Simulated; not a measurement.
# Transmission: linear Te chain; one Te replaced by O

The transmission of a linear Te chain; one Te replaced by O, at zero bias (PBEsol). The grey steps count the channels that the perfect lead has open at each energy, the most that could pass. Spin–orbit coupling is left out. Both spins are treated alike.

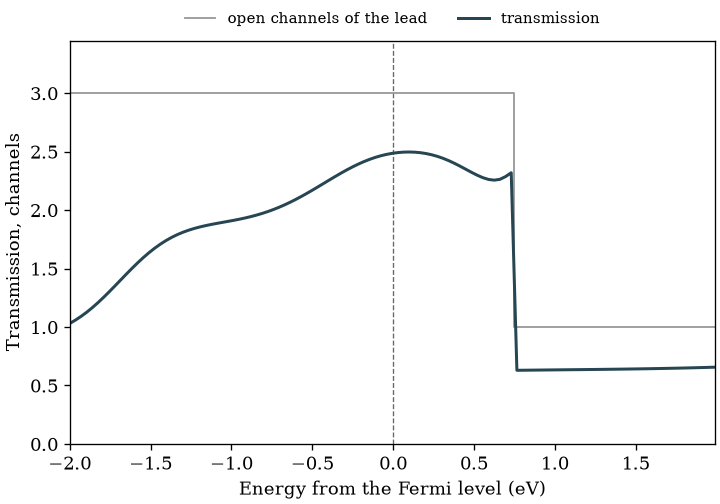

At the Fermi level the lead offers three channels for each spin, of which 2.49 get through. That makes a conductance of 2.49 G₀ (G₀ = 2e²/h). The leads are straight, evenly spaced chains, which a free chain of such atoms needn't be.

Values given without a source come from calculations.

The run (SCF, transmission and DOS, PBEsol, Te11O, 12 atoms, k-mesh 1×1×4, cutoff 420 eV) took 36 s on 4 threads of Arm Neoverse V1, shared host.
